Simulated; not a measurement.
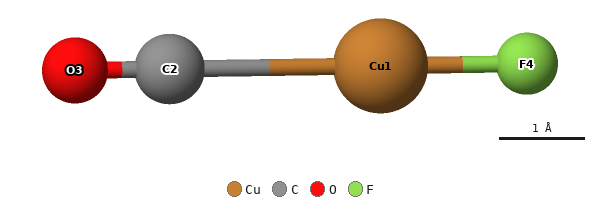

Figure 1. The structure as given in the input (ball-and-stick view, seen on its broad side; atoms are numbered from 1 in the order of the input). Sticks mark near contacts. Bond lengths as drawn: Cu–F 1.75 Å, C–Cu 2.52 Å and C–O 1.13 Å.

# CCuFO: a changed input and its effect

System: CCuFO (Cu(CO)F).
Method of run A: RKS wB97X-V/def2-SVP.

Text and figures count atoms from 1; the logs count them from 0 in places.

### Input, run A
```yaml
crystal:
  periodic: [false, false, false]
  atoms:
    - { symbol: Cu, position_ang: [-0.007337, 0.002308, -0.747323] }
    - { symbol: C, position_ang: [0.017145, -0.005275, 1.774546] }
    - { symbol: O, position_ang: [0.028293, -0.008761, 2.905015] }
    - { symbol: F, position_ang: [-0.02417, 0.007403, -2.497235] }
basis:
  gaussian: { orbitals: def2-SVP }
hamiltonian:
  xc: { name: wB97X-V }
output:
  forces: true
```

Launched with:
```bash
dft run input.yaml --threads 1 --pin off --max-ram 2560MiB --backend cpu --events-out ev --progress --plain --runs-dir out
```

Hardware: 1 thread of Arm Neoverse V2, 24 GiB of memory available, shared host.

### Output (run A)
```
Engine: dft, aarch64-unknown-linux-gnu
Functional definition: wB97X-V
  parameter omega = 0.3/bohr
  parameter cx = 0.167
  parameter cx1 = 0.603
  parameter cx2 = 1.194
  parameter css0 = 0.556
  parameter css1 = -0.257
  parameter cos0 = 1.219
  parameter cos1 = -1.850
  parameter b = 6.0
  parameter c = 0.01
  exchange = spin_sum(e_x_unif_sr(omega)*poly(b97_u_x, 1 - cx, cx1, cx2)) + cx*exact_x_sr(omega) + exact_x_lr(omega)
  correlation = spin_sum(e_c_pw_same_spin*poly(b97_u_same, css0, css1))
      + integral(e_c_pw_opposite_spin*poly(b97_u_opposite, cos0, cos1)) + vv10(b, c)
752 factors; integrals over basis functions are off by at most 9.9e-4 eV
126 factors; integrals over basis functions are off by at most 1.4e-4 eV
mean field evaluation 1: about -50416.6040 eV, gradient 6.4e1 eV
mean field evaluation 2: about -50370.9001 eV, gradient 2.1e2 eV
mean field evaluation 4: about -50423.6601 eV, gradient 1.2e1 eV
mean field evaluation 8: about -50424.0106 eV, gradient 7.4e-1 eV
mean field evaluation 16: about -50424.0123 eV, gradient 4.5e-4 eV
mean field -50424.01228126 eV, -1853.0482727131 hartree, gradient 8.2e-5 eV, S^2 0.000000; 0 other end points of the search recorded, 0 dependent functions left out
the calculation of the forces begins
reference -50424.01227833 eV, -1853.0482726054 hartree; 26, 26 occupied and 47, 47 virtual orbitals, 752 factors
Total energy: -50424.01227833 eV, -1853.0482726054 hartree
Atom 0 at    -0.007337     0.002308    -0.747323 Å, force     0.012733    -0.003990     1.311429 eV/Å
Atom 1 at     0.017145    -0.005275     1.774546 Å, force    -0.004801     0.001483    -0.515400 eV/Å
Atom 2 at     0.028293    -0.008761     2.905015 Å, force    -0.007725     0.002416    -0.776630 eV/Å
Atom 3 at    -0.024170     0.007403    -2.497235 Å, force    -0.000206     0.000091    -0.019399 eV/Å
Dipole moment:     0.012617    -0.003840     1.308947 e Å
```

For run B the input was changed thus:
```diff
-    - { symbol: C, position_ang: [0.017145, -0.005275, 1.774546] }
-    - { symbol: O, position_ang: [0.028293, -0.008761, 2.905015] }
-    - { symbol: F, position_ang: [-0.02417, 0.007403, -2.497235] }
+    - { symbol: C, position_ang: [0.009273, -0.002837, 0.963588] }
+    - { symbol: O, position_ang: [0.02042, -0.006323, 2.094057] }
+    - { symbol: F, position_ang: [-0.022102, 0.006777, -2.282246] }
```

Predict how the results change.

With the same method and basis, run B lies 5.2 kcal/mol lower. The largest force goes from 1.311 to 8.897 eV/Å.

### Output (run B)
```
Engine: dft, aarch64-unknown-linux-gnu
Functional definition: wB97X-V
  parameter omega = 0.3/bohr
  parameter cx = 0.167
  parameter cx1 = 0.603
  parameter cx2 = 1.194
  parameter css0 = 0.556
  parameter css1 = -0.257
  parameter cos0 = 1.219
  parameter cos1 = -1.850
  parameter b = 6.0
  parameter c = 0.01
  exchange = spin_sum(e_x_unif_sr(omega)*poly(b97_u_x, 1 - cx, cx1, cx2)) + cx*exact_x_sr(omega) + exact_x_lr(omega)
  correlation = spin_sum(e_c_pw_same_spin*poly(b97_u_same, css0, css1))
      + integral(e_c_pw_opposite_spin*poly(b97_u_opposite, cos0, cos1)) + vv10(b, c)
748 factors; integrals over basis functions are off by at most 8.7e-4 eV
126 factors; integrals over basis functions are off by at most 1.2e-4 eV
mean field evaluation 1: about -50418.5364 eV, gradient 5.6e1 eV
mean field evaluation 2: about -50396.0469 eV, gradient 1.5e2 eV
mean field evaluation 4: about -50424.0044 eV, gradient 8.2e0 eV
mean field evaluation 8: about -50424.2360 eV, gradient 9.0e-1 eV
mean field evaluation 16: about -50424.2378 eV, gradient 2.2e-4 eV
mean field -50424.23782406 eV, -1853.0565612581 hartree, gradient 5.5e-5 eV, S^2 0.000000; 0 other end points of the search recorded, 0 dependent functions left out
the calculation of the forces begins
reference -50424.23782079 eV, -1853.0565611379 hartree; 26, 26 occupied and 47, 47 virtual orbitals, 748 factors
Total energy: -50424.23782079 eV, -1853.0565611379 hartree
Atom 0 at    -0.007337     0.002308    -0.747323 Å, force     0.068393    -0.020738     7.131735 eV/Å
Atom 1 at     0.009273    -0.002837     0.963588 Å, force     0.013824    -0.004201     1.396919 eV/Å
Atom 2 at     0.020420    -0.006323     2.094057 Å, force     0.003412    -0.001064     0.368083 eV/Å
Atom 3 at    -0.022102     0.006777    -2.282246 Å, force    -0.085629     0.026003    -8.896737 eV/Å
Dipole moment:     0.006965    -0.002108     0.725026 e Å
```

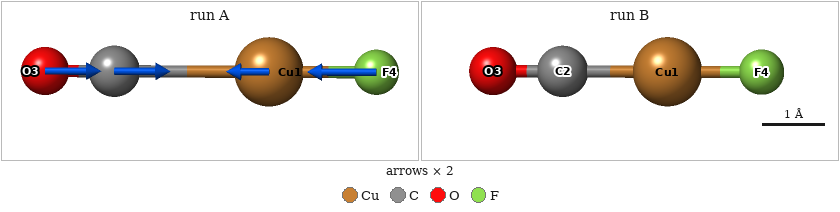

Figure 2. The two input geometries at one scale (ball-and-stick view, seen on its broad side). The blue arrows on the first give the shifts of the atoms after the best rigid fit, magnified 2 times. The largest move after the best rigid fit is that of F4, 0.57 Å. By element the largest moves are F 0.57 Å, O 0.46 Å, C 0.46 Å, Cu 0.35 Å. Among the contacts that change: Cu1–C2 2.522 → 1.711 Å, Cu1–F4 1.750 → 1.535 Å.

### The two runs side by side

```csv
quantity,run A,run B
outcome,converged,converged
total energy (hartree),−1853.048273,−1853.056561
largest force (eV/Å),1.311,8.897
basis functions,73,73
wall time (shared host),7.9 s,8.1 s
```
